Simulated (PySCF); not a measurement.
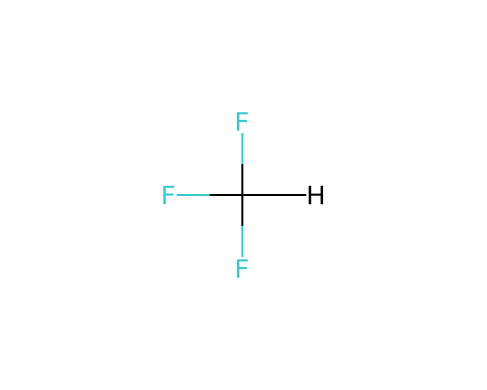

Simulated data, not a measurement (program: PySCF).

A structural formula.

Give its SMILES.

FC(F)F

What is the molecular formula?

CHF3.

An optimisation with GFN2-xTB gave a structure of which point group?

C3v.

Timing: the TDDFT CAM-B3LYP/def2-SVPD run behind this (5 atoms in its input) took 4.8 s of wall time on one thread (processor not recorded).
